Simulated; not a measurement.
# Frequency calculation, with input and output: C4H4Si

System: C4H4Si, SMILES C#C[SiH2]C#C.
Method: MP2/6-31G*, RHF.

The geometry was optimised with MP2/6-31G*.

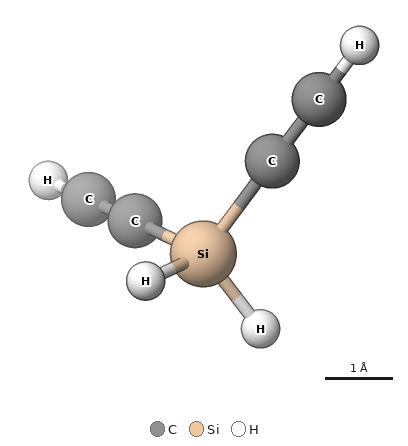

Figure 1. The structure (ball-and-stick view, seen at a tilt).

### Input
```yaml
crystal:
  periodic: [false, false, false]
  atoms:
    - symbol: C
      position_ang: [2.003960, -0.068012, 1.709079]
    - symbol: C
      position_ang: [1.248940, -0.323093, 0.774157]
    - symbol: Si
      position_ang: [0.140691, -0.720922, -0.622358]
    - symbol: C
      position_ang: [-1.255558, 0.456475, -0.653404]
    - symbol: C
      position_ang: [-2.200607, 1.240646, -0.687418]
    - symbol: H
      position_ang: [2.655462, 0.160564, 2.524572]
    - symbol: H
      position_ang: [0.896035, -0.621143, -1.892996]
    - symbol: H
      position_ang: [-0.381158, -2.097854, -0.458793]
    - symbol: H
      position_ang: [-3.019364, 1.926839, -0.709939]
basis:
  gaussian:
    orbitals: "6-31G*"
correlation:
  method: mp2
phonons:
  temperatures: {t_min: 298.15, t_max: 298.15, t_step: 1}
```

Hardware: 1 thread of Intel Xeon (Granite Rapids), 32 GiB of memory available, shared host.

Command:
```bash
dft run in.yaml --threads 1 --pin off --max-ram 3480MiB --events-out events.jsonl --progress --plain --runs-dir runs
```

### Output
```
Functional definition: HF
  name "HF"
  exchange = exact_x
  correlation = 0
these checks for a lower state are left out or cut short: cluster_reference
959 factors; integrals over basis functions are off by at most 6.2e-4 eV
mean field evaluation 1: about -12041.0900 eV, gradient 2.8e1 eV
mean field evaluation 2: about -12041.1917 eV, gradient 2.8e1 eV
mean field evaluation 4: about -12043.7151 eV, gradient 3.8e0 eV
mean field evaluation 8: about -12043.7616 eV, gradient 1.7e-1 eV
mean field -12043.76170169 eV, -442.6000789822 hartree, gradient 9.7e-6 eV, S^2 0.000000; 0 other end points of the search recorded, 0 dependent functions left out
9 core orbitals not correlated: weight in the atoms' cores, before any rotation towards them, 1.000 or more for the frozen orbitals, at most 0.000 for the correlated occupied ones
reference -12043.76170169 eV, -442.6000789822 hartree; 12, 12 occupied and 66, 66 virtual orbitals, 959 factors
second order -15.63065441 eV of doubles, -0.00000000 eV of singles
the calculation of the forces begins
these checks for a lower state are left out or cut short: starts, cluster_reference, orbital_swaps, neighbouring_geometries, increment
959 factors; integrals over basis functions are off by at most 6.2e-4 eV
mean field evaluation 16: about -12043.7561 eV, gradient 1.6e-1 eV
mean field -12043.75614546 eV, -442.5998747946 hartree, gradient 7.1e-6 eV, S^2 0.000000; 0 other end points of the search recorded, 0 dependent functions left out
[... from here on the field's lines of each further geometry are left out, up to the last ...]
9 core orbitals not correlated: weight in the atoms' cores, before any rotation towards them, 1.000 or more for the frozen orbitals, at most 0.000 for the correlated occupied ones
reference -12043.76170017 eV, -442.6000789265 hartree; 12, 12 occupied and 66, 66 virtual orbitals, 959 factors
second order -15.63065221 eV of doubles, -0.00000000 eV of singles
the calculation of the forces begins
these checks for a lower state are left out or cut short: starts, cluster_reference, orbital_swaps, neighbouring_geometries, increment
959 factors; integrals over basis functions are off by at most 6.2e-4 eV
mean field -12043.76168899 eV, -442.6000785154 hartree, gradient 1.5e-6 eV, S^2 0.000000; 0 other end points of the search recorded, 0 dependent functions left out
9 core orbitals not correlated: weight in the atoms' cores, before any rotation towards them, 1.000 or more for the frozen orbitals, at most 0.000 for the correlated occupied ones
reference -12043.76168899 eV, -442.6000785154 hartree; 12, 12 occupied and 66, 66 virtual orbitals, 959 factors
second order -15.63066298 eV of doubles, -0.00000000 eV of singles
the calculation of the forces begins
Total energy: -12059.39235610 eV, -443.1744949369 hartree
Atom 0 at     2.003960    -0.068012     1.709079 Å, force     0.000106     0.000038     0.000179 eV/Å
Atom 1 at     1.248940    -0.323093     0.774157 Å, force     0.000436    -0.000364    -0.000012 eV/Å
Atom 2 at     0.140691    -0.720922    -0.622358 Å, force    -0.000075     0.000295     0.000285 eV/Å
Atom 3 at    -1.255558     0.456475    -0.653404 Å, force    -0.000281    -0.000195    -0.000426 eV/Å
Atom 4 at    -2.200607     1.240646    -0.687418 Å, force    -0.000192     0.000224    -0.000029 eV/Å
Atom 5 at     2.655462     0.160564     2.524572 Å, force    -0.000175     0.000023    -0.000144 eV/Å
Atom 6 at     0.896035    -0.621143    -1.892996 Å, force     0.000116     0.000237    -0.000148 eV/Å
Atom 7 at    -0.381158    -2.097854    -0.458793 Å, force    -0.000127    -0.000147     0.000215 eV/Å
Atom 8 at    -3.019364     1.926839    -0.709939 Å, force     0.000192    -0.000110     0.000081 eV/Å
Dipole moment:    -0.019815     0.108376     0.093946 e Å
Vibrations: 86.70 180.33 191.56 193.56 365.46 581.33 592.59 594.11 595.72 627.88 654.08 681.25 775.13 911.94 996.05 2066.40 2067.90 2333.71 2336.64 3500.02 3500.22 cm⁻¹, zero-point energy 1.477433 eV
Checks for a lower state left out: cluster_reference
```

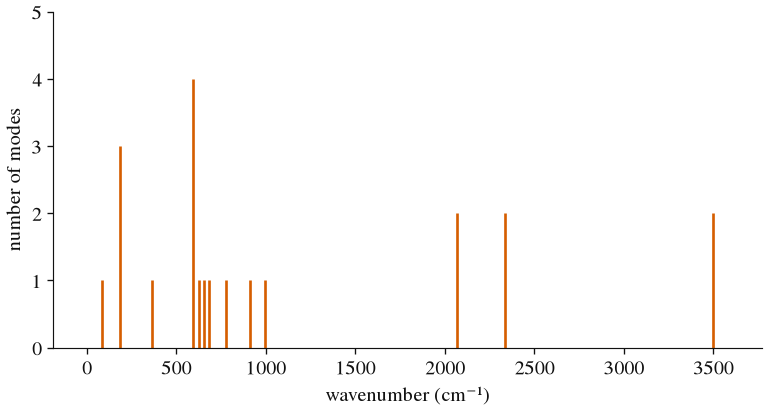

Figure 2. Harmonic vibrational wavenumbers from the force constants; neighbouring modes closer than 16 cm⁻¹ are counted in one stick. 21 modes from 87 to 3500 cm⁻¹, none imaginary.

### Results in brief

```json
{"quantity": "outcome", "value": "converged"}
{"quantity": "total energy", "value": "−443.174495 hartree"}
{"quantity": "SCF energy", "value": "−442.600079 hartree"}
{"quantity": "MP2 energy", "value": "−443.174495 hartree"}
{"quantity": "correlation energy", "value": "−0.574416 hartree"}
{"quantity": "basis functions", "value": "87"}
{"quantity": "largest force", "value": "0.001 eV/Å"}
{"quantity": "SCF solution under orbital rotations", "value": "stable"}
{"quantity": "zero-point energy", "value": "0.054295 hartree"}
{"quantity": "wavenumbers, lowest and highest", "value": "87 and 3500 cm⁻¹"}
{"quantity": "wall time", "value": "1.7 min"}
{"quantity": "peak memory", "value": "0.2 GiB"}
```
